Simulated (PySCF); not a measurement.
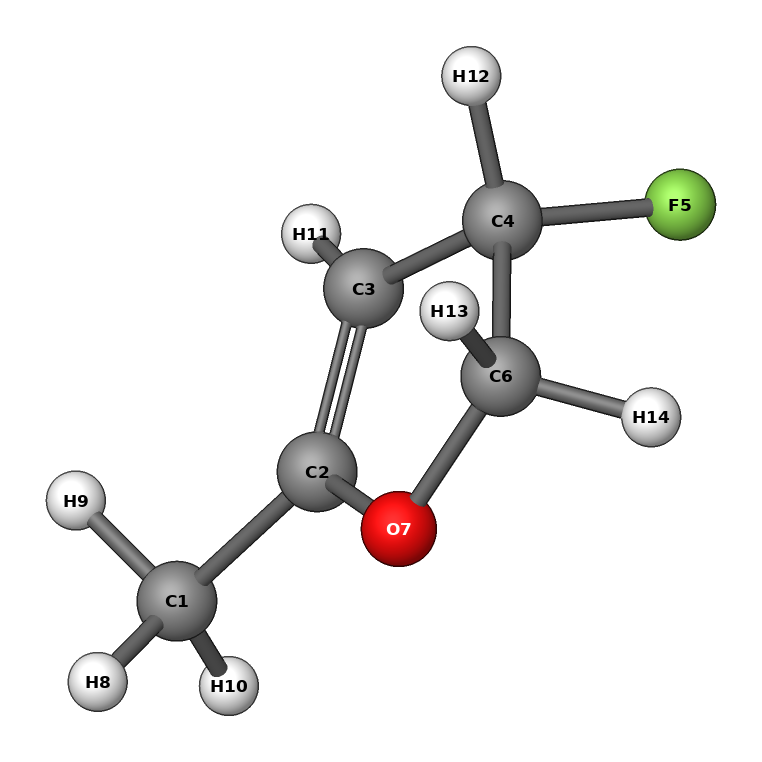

The questions are on isotropic NMR shieldings of the C atoms. Geometry: a frame of a GFN2-xTB molecular-dynamics simulation, not a minimum. Level of theory: GIAO PBE0/pcSseg-1 NMR shielding, non-relativistic, gas phase (PySCF 2.14.0).

### Which C atom is the most shielded (lowest chemical shift)?

C1 (171.6 ppm).

### Which C atom is the least shielded (highest chemical shift)?

C2 (0.8 ppm).

### How wide is the range of C shifts?

170.8 ppm.

List the isotropic NMR shieldings of the C atoms.

| atom | σ (ppm) |
| --- | --- |
| C1 | 171.6 |
| C2 | 0.8 |
| C3 | 73.4 |
| C4 | 87.5 |
| C6 | 109.6 |

Cost: the PBE0/pcSseg-1 NMR shielding run behind this (14 atoms in its input) took 15 s of wall time on one thread of AMD EPYC 7R43, with a peak memory of 0.77 GiB. The host was shared with other jobs.
